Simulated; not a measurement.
# Ag(111) / 3 × (3 Ir(111), 3 Ag(111)) / Ag(111): do interface resistances add?

Aim: resistance against the number of bilayers, first Ag(111) / 3 × (3 Ir(111), 3 Ag(111)) / Ag(111).

Calculated with an electronic-structure code; plane-wave DFT, PBE, PAW files; ballistic transport by layer matching (Landauer), zero bias; PAW set soft_1, in the first sound run; inputs show where later runs differ.

## 1. The starting structure

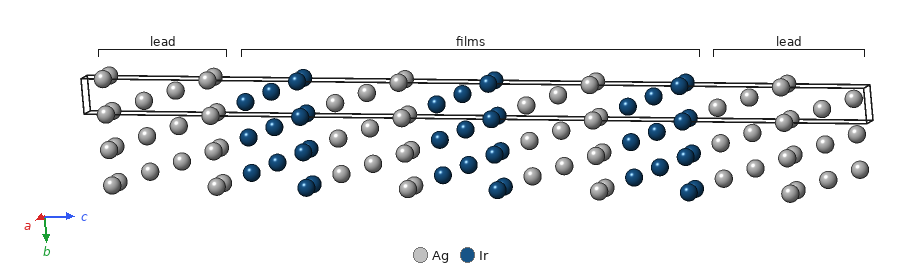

The starting structure, seen from the side, with the c axis across the page (silver light grey, iridium blue). 1×3×1 cells are drawn. Some periodic images of atoms are drawn too.

The cell holds 24 atoms: 15 Ag and 9 Ir. Its edges and angles: a = 2.889 Å, b = 2.889 Å, c = 53.001 Å, α = 90.0°, β = 90.0°, γ = 120.0°. It derives from Ag and Ir. Regions: lead, 9 atoms (9 Ag); films, 15 atoms (9 Ir and 6 Ag). The structure is stacked along c, and the current runs across the ab planes.

## 2. With 3 films

The film is laid into the lead at the lead's in-plane lattice, and the cell closes on the lead's own image. The mesh across the current, 28×28, is finer than the density's, because channels open and close sharply across the zone. Energies from -1 to 1 eV in steps of 0.036 eV cover the slope of the Fermi function at 300 K, so the program can form a conductance.

input.yaml reads:

```yaml
crystal:
  lattice:
    - [2.8893797293, 0.0, 0.0]
    - [-1.4446898646, 2.5022762467, 0.0]
    - [0.0, 0.0, 53.0005052993]
  atoms:
    - { symbol: Ag, position: [0.0, 0.0, 0.022256096] }
    - { symbol: Ag, position: [0.3333333333, 0.6666666667, 0.0667682881] }
    - { symbol: Ag, position: [0.6666666667, 0.3333333333, 0.1112804801] }
    - { symbol: Ag, position: [0.0, 0.0, 0.1557926721] }
    - { symbol: Ir, position: [0.3333333333, 0.6666666667, 0.1965108303] }
    - { symbol: Ir, position: [0.6666666667, 0.3333333333, 0.2334349547] }
    - { symbol: Ir, position: [0.0, 0.0, 0.2703590791] }
    - { symbol: Ag, position: [0.3333333333, 0.6666666667, 0.3110772373] }
    - { symbol: Ag, position: [0.6666666667, 0.3333333333, 0.3555894294] }
    - { symbol: Ag, position: [0.0, 0.0, 0.4001016214] }
    - { symbol: Ir, position: [0.3333333333, 0.6666666667, 0.4408197796] }
    - { symbol: Ir, position: [0.6666666667, 0.3333333333, 0.477743904] }
    - { symbol: Ir, position: [0.0, 0.0, 0.5146680284] }
    - { symbol: Ag, position: [0.3333333333, 0.6666666667, 0.5553861866] }
    - { symbol: Ag, position: [0.6666666667, 0.3333333333, 0.5998983786] }
    - { symbol: Ag, position: [0.0, 0.0, 0.6444105706] }
    - { symbol: Ir, position: [0.3333333333, 0.6666666667, 0.6851287289] }
    - { symbol: Ir, position: [0.6666666667, 0.3333333333, 0.7220528532] }
    - { symbol: Ir, position: [0.0, 0.0, 0.7589769776] }
    - { symbol: Ag, position: [0.3333333333, 0.6666666667, 0.7996951358] }
    - { symbol: Ag, position: [0.6666666667, 0.3333333333, 0.8442073279] }
    - { symbol: Ag, position: [0.0, 0.0, 0.8887195199] }
    - { symbol: Ag, position: [0.3333333333, 0.6666666667, 0.9332317119] }
    - { symbol: Ag, position: [0.6666666667, 0.3333333333, 0.977743904] }
kpoints:
  mp_grid: { grid: [15, 15, 1] }
hamiltonian:
  xc: pbe
  pseudopotentials: { kind: paw, paw: { folder: soft_1 } }
scf:
  occupations: { method: fermi_dirac, width: 0.1 }
output:
  transmission: { leads: [[0, 1]], kmesh: [28, 28], e_range: [-1.0, 1.0], de: 0.036 }
  write_potential: true
  write_density: true
  volumetric_format: npy
  elf: true
```

Run with:

```console
$ dft run input.yaml --threads 4 --pin off --max-ram 8192MiB --backend cpu --events-out ev --progress --plain --runs-dir out
```

Numbers of over 12 decimals in the logs are rounded to 6 here.

Log:

```text
Engine: dft, x86_64-unknown-linux-gnu
Pseudopotentials: kind: paw
Pseudopotential: Ag, paw, valence charge 19, recommended cutoff 420 eV (normal), soft_1/Ag.paw
Pseudopotential: Ir, paw, valence charge 17, recommended cutoff 420 eV (normal), soft_1/Ir.paw
Functional definition: PBE
  parameter kappa = 0.804
  parameter beta = 0.066725
  exchange = pbe_x(kappa = kappa, mu = beta*pi^2/3)
  correlation = pbe_c(beta = beta)
Crystal: 24 atoms, lattice volume = 383.195 Å³
Basis set: ecut = 420 eV, 7449 PW (Γ)
Bands: 263, of which v1, the nominal top of the filled ones, is band 219 counted from 1 (218 counted from 0)
Symmetry: 12 space group operations
Space group: P-3m1 (ITA 164), of the structure as read, at distance tolerance 7.3e-5 Å
k-points: 27 of 225
Non-local potential: Ag, projectors of the file, l = 0: 3, l = 1: 2, l = 2: 2, l = 3: 1
Non-local potential: Ir, projectors of the file, l = 0: 3, l = 1: 2, l = 2: 2, l = 3: 1
PAW form: soft (Blöchl's): semilocal exchange-correlation on the pseudo side does not see the compensation charge
PAW one-centre angular grid: Ag, 590 points (default); XC on 64 Gauss nodes
PAW one-centre angular grid: Ir, 590 points (default); XC on 64 Gauss nodes
Initial density: superposition of atomic densities (chi_scale 0.1, normalization cell, long waves of neutral atoms (reshape's long-wave potential 31.63 eV rms, cloud 2.86 Å wide))
Initial wavefunctions: pseudopotential atomic-orbital guess
Functional: x = pbe(κ = 0.804, μ = 0.219515), c = pbe(β = 0.066725)
SCF iter   1: F=—  HF=-221290.025282 eV  |F-HF|=—  |Δ(HF+E_count)|=         —  Δρ=6.08e-2  dr2=6.66e1  ethr=3.10e-3  ⟨swp⟩=4.4  Hψ=21092  notcnv=0  defer=299
preconditioner: auto → Kerker (q_TF=auto, 2.790 Å⁻¹)  [metal: Δε(μ)=0.009 eV  Ē_g=9.394 eV  σ=0.100 eV  W_gap=0.02  n_scr=172 (ndim 8)  ℏωp=29.8 eV  f_vac=0.000  D(μ)=15.91/eV (n_scr^D=160)]
SCF iter   2: F=—  HF=-221287.057814 eV  |F-HF|=—  |Δ(HF+E_count)|=    2.97e0  Δρ=3.25e-2  dr2=4.35e1  ethr=3.10e-3  ⟨swp⟩=2.0  Hψ=8550  notcnv=0  defer=621
SCF iter   3: F=—  HF=-221285.744337 eV  |F-HF|=—  |Δ(HF+E_count)|=    1.31e0  Δρ=6.30e-3  dr2=2.17e1  ethr=3.10e-3  ⟨swp⟩=2.0  Hψ=6935  notcnv=0  defer=621
SCF iter   4: F=—  HF=-221285.637380 eV  |F-HF|=—  |Δ(HF+E_count)|=   1.07e-1  Δρ=5.38e-3  dr2=3.58e0  ethr=3.10e-3  ⟨swp⟩=1.1  Hψ=8198  notcnv=0  defer=611
SCF iter   5: F=—  HF=-221285.587454 eV  |F-HF|=—  |Δ(HF+E_count)|=   4.99e-2  Δρ=2.44e-3  dr2=2.07e-1  ethr=8.16e-4  ⟨swp⟩=1.0  Hψ=6481  notcnv=0  defer=618
SCF iter   6: F=—  HF=-221285.587214 eV  |F-HF|=—  |Δ(HF+E_count)|=   2.41e-4  Δρ=7.59e-4  dr2=5.61e-2  ethr=4.73e-5  ⟨swp⟩=1.0  Hψ=6481  notcnv=0  defer=618
SCF iter   7: F=—  HF=-221285.586964 eV  |F-HF|=—  |Δ(HF+E_count)|=   2.50e-4  Δρ=2.96e-4  dr2=3.44e-3  ethr=1.28e-5  ⟨swp⟩=1.0  Hψ=6481  notcnv=0  defer=618
SCF iter   8: F=—  HF=-221285.586902 eV  |F-HF|=—  |Δ(HF+E_count)|=   6.16e-5  Δρ=1.00e-4  dr2=9.31e-4  ethr=7.86e-7  ⟨swp⟩=1.0  Hψ=6713  notcnv=0  defer=618
SCF iter   9: F=—  HF=-221285.586887 eV  |F-HF|=—  |Δ(HF+E_count)|=   1.54e-5  Δρ=4.51e-5  dr2=1.80e-4  ethr=2.12e-7  ⟨swp⟩=1.0  Hψ=6481  notcnv=0  defer=618
SCF iter  10: F=—  HF=-221285.586842 eV  |F-HF|=—  |Δ(HF+E_count)|=   4.44e-5  Δρ=1.27e-5  dr2=1.02e-5  ethr=4.10e-8  ⟨swp⟩=1.0  Hψ=6481  notcnv=0  defer=618
SCF iter  11: F=—  HF=-221285.587022 eV  |F-HF|=—  |Δ(HF+E_count)|=   1.79e-4  Δρ=4.68e-6  dr2=1.46e-6  ethr=2.33e-9  ⟨swp⟩=1.1  Hψ=6969  notcnv=0  defer=619
SCF iter  12: F=—  HF=-221285.587022 eV  |F-HF|=—  |Δ(HF+E_count)|=   7.54e-8  Δρ=2.14e-6  dr2=3.86e-7  ethr=3.33e-10  ⟨swp⟩=1.2  Hψ=6500  notcnv=0  defer=619
SCF iter  13: F=-221285.587021 eV  HF=-221285.587022 eV  |F-HF|=5.03e-8  |Δ(HF+E_count)|=   2.26e-8  Δρ=8.59e-7  dr2=5.11e-8  ethr=2.28e-11  ⟨swp⟩=8.1  Hψ=24943  notcnv=0
SCF 1 converged in 13 iterations: F = -221285.587021 eV  dr2 = 5.11e-8
  greatest PAW one-centre occupation: 1.001 electrons in one spin orbital (limit 2), on the Ag atom at site 19 (counted from 0), in its partial waves of l = 0
transmission: 624 of 6240 steps passed
transmission: 1248 of 6240 steps passed
[...]
transmission: 6240 of 6240 steps passed
SCF converged after 13 iterations
Free energy (F): -221285.587021 eV
Harris-Foulkes:  -221285.587022 eV  (|F-HF|=5.03e-8)
Internal energy: -221285.036896 eV  (E = F + TS)
E sigma→0 (E₀):  -221285.311959 eV
Entropy (-TS):   -0.550125 eV (-22.922 meV/atom)
Fermi energy:    19.989834 eV
--- Per-component energies (eV) ---
  E_band       = -4352.260470
  E_kinetic    = 11887.927207
  E_local      = -42638.396667  (includes V_loc(G=0)·N_el)
  E_nonlocal   = 2187.413405
  E_hartree    = 19785.401556
  E_xc         = -4463.187371
  E_vxc        = -5337.248102  (∫ρ·V_xc dr)
  E_paw        = -142715.706938  (= ΣΔE_a)
  E_vpaw       = -10022.772666  (= ΣTr[D̂ρ^β])
  E_aug_tail   = 0.008766  (compensation charges beyond the density's cutoff)
  E_ewald      = -65328.496854
  E_smearing   = -0.550125  (= −TS)
  E_closure    = 0.000000  (closes the sum)
  Σ components = -221285.587021   (vs F -221285.587021, Δ=0.00e0)
--- Band table (eV; the first three rows and the last of 27) ---
  k-point 0: bands = [... 215 lower, 18.0165, 18.0524, 18.8264, 19.0202, 19.0380, 19.0380, 19.0422, 19.0422, ... 40 higher]
  k-point 1: bands = [... 215 lower, 18.1103, 18.2046, 18.5574, 18.8560, 18.8593, 18.8623, 18.9045, 18.9611, ... 40 higher]
  k-point 2: bands = [... 215 lower, 18.0942, 18.1376, 18.4328, 18.6578, 18.7312, 18.7359, 18.7404, 18.8532, ... 40 higher]
  k-point 26: bands = [... 215 lower, 20.3560, 23.1023, 23.1023, 23.1183, 23.2411, 23.2411, 23.2476, 23.2476, ... 40 higher]
--- Transmission ---
  basis      : 61 plane waves across, 78 finite elements along
  points     : 80, standing for a mesh of 28 x 28
  filling    : by the input's occupations and mesh, since the crystals that have channels conduct as metals do. If one of these is a semiconductor, that mesh has misplaced its level
  energies   : 56 from -1.000000 to 0.980000 eV about the Fermi level, 0.036000 eV apart; the leads are filled to 0.000000 eV, and channels, transmission and decay are at 0.008000 eV
  crystal 0  : Ag1, at the sites [0, 1], period 2.3592 Å, over 21.23 Å; its Hamiltonian steps by up to 7.1 meV
    offset         : up to 0.0000 Å between an atom of the period and one for which it stands
    filled         : 32.3 meV over the level at which it is neutral
    channels       : 7.844388e-1 a spin
    conductance    : 8.4361e14 S/m² at 300 K; may be off by some 0.0 % by where its bands' edges are placed, 3.6 % from the k-mesh, 0.0 % from the distance to neutral
    slowest decay  : 0.0432 /Å at (0.0714, 0.0000)
  junction   : crystal 0 to crystal 0, -0.70 to 49.94 Å
    transmission   : 4.778844e-1 a spin
    conductance    : 5.1976e14 S/m² at 300 K (4.6168e14 on every other point, 5.2153e14 on every other energy)
    error estimate : 0.3 % from the energy spacing and 0.0 % from band edges of the leads and from resonances (wavevectors taken as independent; lower de), 10.5 % from the k-mesh, 7.3 % from the steps of its leads' Hamiltonians or their offsets (lay more layers), 2.9 % from the distance to neutral
    resistance     : 7.3858e-4 Ω µm² beyond half of each lead's own
```

Run time: 2.6 min. Hardware: 4 threads of Intel Xeon Platinum 8375C at 2.90GHz (Ice Lake), shared host; peak memory 3.1 GiB; 9.9 min of CPU time.

The column dr2 measures how far the density is from self-consistency, as an energy; F and HF (Harris–Foulkes) agree once it is small.

Numbers from this step:

- free energy: -221285.5870 eV
- energy at zero smearing: -221285.3120 eV
- Fermi energy: 19.99 eV
- cell area: 7.230 Å²
- step of the lead's potential: 7.1 meV
- ballistic conductance of the lead: 8.44e14 S/m²
- estimated errors of the lead's conductance: 0, 3.6, 0 % (band edges, k-mesh, distance from neutral)
- lead conductance per cell: 0.7872 G₀
- conductance of the junction: 5.20e14 S/m²
- junction conductance per cell: 0.4850 G₀
- estimated errors of the junction's conductance: 0.3, 0, 10.5, 7.3, 2.9 % (energy step, band edges, k-mesh, leads' steps, distance from neutral)
- area resistance that the stack adds (contact term taken off, spin by spin): 0.7386 fΩ m²

Per spin. The transmission, zone mean by energy, zero at the Fermi level:

```csv
energy (eV),"transmission, zone mean"
-1.000,0.299
-0.892,0.285
-0.784,0.320
-0.712,0.298
-0.604,0.333
-0.496,0.417
-0.388,0.447
-0.316,0.428
-0.208,0.495
-0.172,0.519
-0.100,0.495
-0.064,0.535
0.008,0.478
0.116,0.439
0.188,0.478
0.296,0.451
0.404,0.410
0.512,0.472
0.584,0.370
0.692,0.418
0.728,0.442
0.800,0.380
0.908,0.401
```

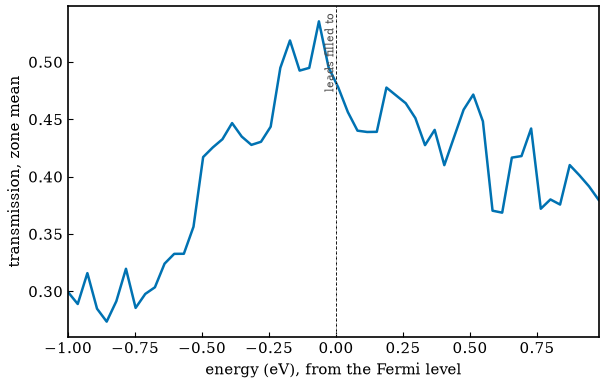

Transmission, zone mean, plotted against energy.

Per spin. Table of open channels, zone mean, lead by energy, zero at the Fermi level:

```csv
energy (eV),"open channels, zone mean, lead"
-1.000,0.690
-0.892,0.690
-0.784,0.698
-0.712,0.698
-0.604,0.736
-0.496,0.800
-0.388,0.800
-0.316,0.792
-0.208,0.792
-0.100,0.792
0.008,0.784
0.116,0.830
0.188,0.861
0.296,0.846
0.404,0.838
0.512,0.838
0.584,0.838
0.692,0.838
0.800,0.823
0.908,0.876
```

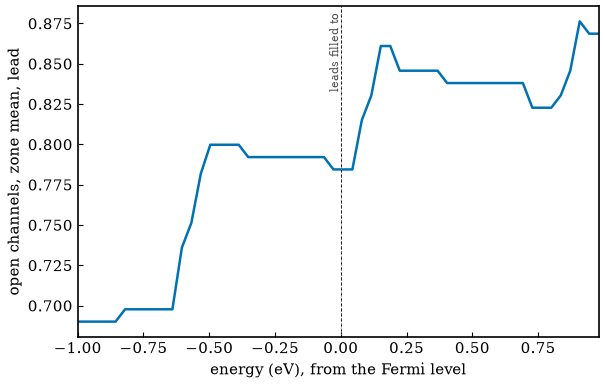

Open channels, zone mean, lead against energy.

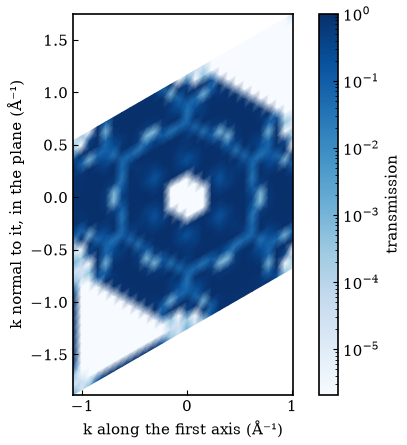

Transmission over k1 and k2. At 0.0080 eV from the Fermi level.

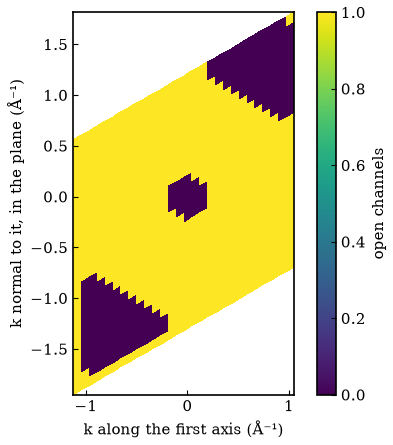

Open channels over k1 and k2. At 0.0080 eV from the Fermi level.

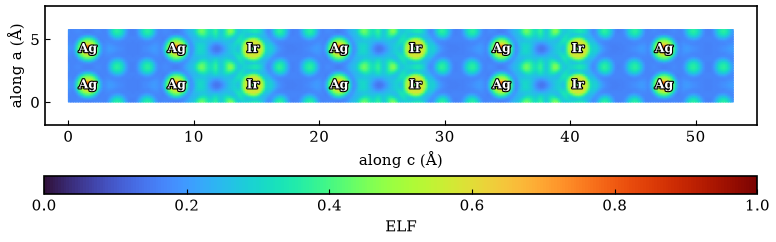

ELF in the ca plane at fractional y = 0.000, with atoms of Ag and Ir within 0.2 Å of it. It is the smooth field of the valence electrons, not physical close to the nuclei. The map starts off the cell's origin, so that atoms lie inside it.

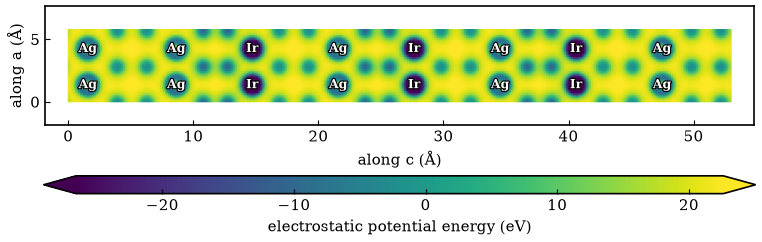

Electrostatic potential energy in the ca plane at fractional y = 0.000, with atoms of Ag and Ir within 0.2 Å of it. With pseudopotentials it is smooth inside the atoms' cores, unlike the true potential. The map starts off the cell's origin, so that atoms lie inside it.

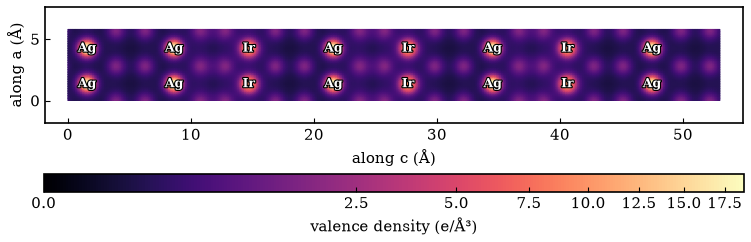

Valence density in the ca plane at fractional y = 0.000, with atoms of Ag and Ir within 0.2 Å of it. It is the smooth field of the valence electrons, not physical close to the nuclei. The map starts off the cell's origin, so that atoms lie inside it. The colour scale is stretched toward low values.

The lead's potential steps by 7.1 meV from period to period, small in itself. The program estimates the junction's conductance to 10 % from the k-mesh, 2.9 % from the leads' distance from neutral and 7.3 % from their steps.

By hand: 1/G − 1/G_lead = 1/0.5198 − 1/0.8436 = 0.739 fΩ m² with G in 10¹⁵ S/m².

## 3. With 4 films, bilayers 4

The stack now holds 4 films; the k-mesh follows the cell, and the energies span -0.27 to 0.27 eV.

System of this step: Ag(111) / 4 × (3 Ir(111), 3 Ag(111)) / Ag(111). The cell holds 30 atoms: 18 Ag and 12 Ir. Cell: a = 2.889 Å, b = 2.889 Å, c = 65.949 Å, α = 90.0°, β = 90.0°, γ = 120.0°. It derives from Ag and Ir. Regions: lead, 9 atoms (9 Ag); films, 21 atoms (12 Ir and 9 Ag). The structure is stacked along c, and the current runs across the ab planes.

input.yaml reads:

```yaml
crystal:
  lattice:
    - [2.8893797293, 0.0, 0.0]
    - [-1.4446898646, 2.5022762467, 0.0]
    - [0.0, 0.0, 65.9490030591]
  atoms:
    - { symbol: Ag, position: [0.0, 0.0, 0.0178863103] }
    - { symbol: Ag, position: [0.3333333333, 0.6666666667, 0.053658931] }
    - { symbol: Ag, position: [0.6666666667, 0.3333333333, 0.0894315517] }
    - { symbol: Ag, position: [0.0, 0.0, 0.1252041723] }
    - { symbol: Ir, position: [0.3333333333, 0.6666666667, 0.1579276838] }
    - { symbol: Ir, position: [0.6666666667, 0.3333333333, 0.1876020862] }
    - { symbol: Ir, position: [0.0, 0.0, 0.2172764885] }
    - { symbol: Ag, position: [0.3333333333, 0.6666666667, 0.25] }
    - { symbol: Ag, position: [0.6666666667, 0.3333333333, 0.2857726207] }
    - { symbol: Ag, position: [0.0, 0.0, 0.3215452413] }
    - { symbol: Ir, position: [0.3333333333, 0.6666666667, 0.3542687528] }
    - { symbol: Ir, position: [0.6666666667, 0.3333333333, 0.3839431552] }
    - { symbol: Ir, position: [0.0, 0.0, 0.4136175575] }
    - { symbol: Ag, position: [0.3333333333, 0.6666666667, 0.446341069] }
    - { symbol: Ag, position: [0.6666666667, 0.3333333333, 0.4821136897] }
    - { symbol: Ag, position: [0.0, 0.0, 0.5178863103] }
    - { symbol: Ir, position: [0.3333333333, 0.6666666667, 0.5506098218] }
    - { symbol: Ir, position: [0.6666666667, 0.3333333333, 0.5802842242] }
    - { symbol: Ir, position: [0.0, 0.0, 0.6099586265] }
    - { symbol: Ag, position: [0.3333333333, 0.6666666667, 0.642682138] }
    - { symbol: Ag, position: [0.6666666667, 0.3333333333, 0.6784547587] }
    - { symbol: Ag, position: [0.0, 0.0, 0.7142273793] }
    - { symbol: Ir, position: [0.3333333333, 0.6666666667, 0.7469508908] }
    - { symbol: Ir, position: [0.6666666667, 0.3333333333, 0.7766252932] }
    - { symbol: Ir, position: [0.0, 0.0, 0.8062996955] }
    - { symbol: Ag, position: [0.3333333333, 0.6666666667, 0.839023207] }
    - { symbol: Ag, position: [0.6666666667, 0.3333333333, 0.8747958277] }
    - { symbol: Ag, position: [0.0, 0.0, 0.9105684483] }
    - { symbol: Ag, position: [0.3333333333, 0.6666666667, 0.946341069] }
    - { symbol: Ag, position: [0.6666666667, 0.3333333333, 0.9821136897] }
kpoints:
  mp_grid: { grid: [15, 15, 1] }
hamiltonian:
  xc: pbe
  pseudopotentials: { kind: paw, paw: { folder: soft_1 } }
scf:
  occupations: { method: fermi_dirac, width: 0.1 }
output:
  transmission:
    leads: [[0, 1]]
    kmesh: [28, 28]
    e_range: [-0.27, 0.27]
    de: 0.036
  write_potential: true
  write_density: true
  volumetric_format: npy
```

Log:

```text
[...]
Crystal: 30 atoms, lattice volume = 476.813 Å³
Basis set: ecut = 420 eV, 9305 PW (Γ)
Bands: 328, of which v1, the nominal top of the filled ones, is band 273 counted from 1 (272 counted from 0)
Symmetry: 12 space group operations
[...]
k-points: 27 of 225
[...]
--- Transmission ---
  basis      : 61 plane waves across, 98 finite elements along
  points     : 80, standing for a mesh of 28 x 28
[...]
filled         : 31.4 meV over the level at which it is neutral
    channels       : 7.844388e-1 a spin
[...]
slowest decay  : 0.0460 /Å at (0.0714, 0.0000)
  junction   : crystal 0 to crystal 0, -0.70 to 62.89 Å
    transmission   : 4.607191e-1 a spin
[...]
resistance     : 7.6521e-4 Ω µm² beyond half of each lead's own
[key lines of the parts left out:]
SCF converged after 13 iterations
Free energy (F): -279866.232549 eV
Fermi energy:    20.179379 eV
```

The job ended after 2.5 min (4 threads; peak memory 4.6 GiB).

Numbers from this step:

```yaml
free_energy: -279866.2325 eV
energy_at_zero_smearing: -279865.8735 eV
fermi_energy: 20.18 eV
lead_conductance_per_cell: 0.7871 G₀
conductance_of_the_junction: 5.13e14 S/m²
junction_conductance_per_cell: 0.4784 G₀
estimated_errors_of_the_junction_s_conductance: 0.3, 0, 10.4, 7.9, 4.2 % (energy step, band edges, k-mesh, leads' steps, distance from neutral)
area_resistance_that_the_stack_adds_contact_term_taken_off_spin_by_spin: 0.7652 fΩ m²
```

Per spin. Transmission, zone mean against energy, zero at the Fermi level:

```csv
energy (eV),"transmission, zone mean"
-0.270,0.434
-0.234,0.455
-0.198,0.458
-0.162,0.486
-0.126,0.491
-0.090,0.493
-0.054,0.535
-0.018,0.502
0.018,0.461
0.054,0.427
0.090,0.396
0.126,0.445
0.162,0.457
0.198,0.455
0.234,0.458
0.270,0.416
```

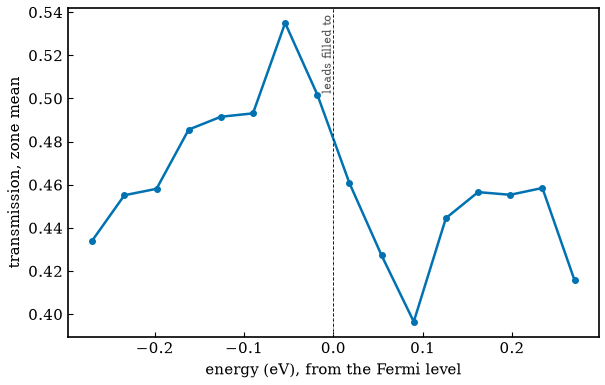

Transmission, zone mean against energy.

The conductance of the junction is 5.1e14 S/m², 1.4 % under the 5.2e14 S/m² of the last finished run, within the error estimates, leads' steps apart, of 10 and 10 %.

[end of part 1 of 2]

[Logs are printed without paths, hosts, clocks, repeated set-up lines and the standing remarks that a program may print on its own settings, such as how far it seeks lower states.]

[Hosts, paths, dates, database ids (printed as entryN), source tags and the programs' standing remarks are cut or masked in the printed files.]
